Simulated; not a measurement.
# Single-point calculation of MoTe$_{2}$

System: MoTe$_{2}$ (3 atoms in the cell).
Method: density functional or hybrid calculation with the settings of its input, plane waves.

The structure was built on a prototype by a generator. The geometry comes from this level: r2scan-rvv10.

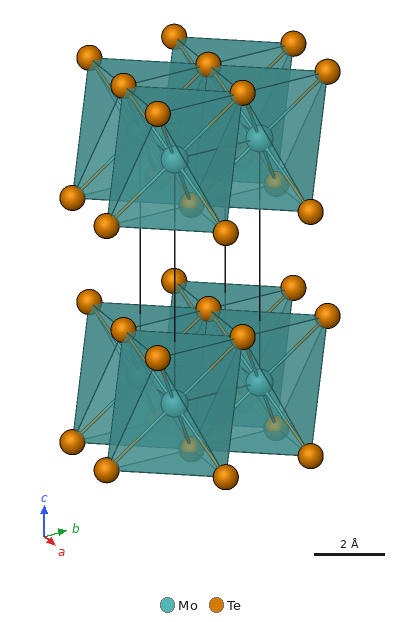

*The structure (polyhedral view of the cell of the calculation, seen slightly off an axis; polyhedra are completed across the faces of the cell).*

### Input
```yaml
crystal:
  lattice:
    - [3.5194545122, 0.0, 0.0]
    - [-1.7597272561, 3.047937015, 0.0]
    - [0.0, 0.0, 7.2144528865]
  atoms:
    - { symbol: Mo, position: [0.0, 0.0, 0.0] }
    - { symbol: Te, position: [0.3333333333, 0.6666666667, 0.253415608] }
    - { symbol: Te, position: [0.6666666667, 0.3333333333, 0.746584392] }
kpoints:
  mp_grid: { grid: [6, 6, 2] }
hamiltonian:
  xc: { exchange: pbe, correlation: pbe, exx: { coeff: -0.2, omega: 0.3 } }
scf:
  occupations: { method: fermi_dirac, width: 0.02 }
  n_extra_bands: 4
output:
  forces: true
  stress: true
  eigenvalues: true
```

Run as:
```bash
dft run input.yaml --threads 4 --pin off --max-ram 3686MiB --backend cpu --events-out ev --progress --plain --runs-dir out
```

### Log
```
Error: invalid value for `hamiltonian.xc.exx.coeff`: must be finite and in (0, 1]; got -0.2
```

### What the run reported

```csv
quantity,value
outcome,refused by the program
space group (tolerance 0.01 Å),P-3m1 (164)
hardware,"4 threads of AMD EPYC (Zen 5), 16 GiB of memory available, shared host"
```

Some settings of this run were drawn to be unusual or wrong. The program refused the input: “invalid value for `hamiltonian.xc.exx.coeff`: must be finite and in (0, 1]; got -0.2”

Time and hardware: the run behind this (3 atoms in its input) lasted 0.02 s of wall time on 4 threads of AMD EPYC 9R45 (Zen 5). The machine was shared, so the time is rough. The program was a development build.
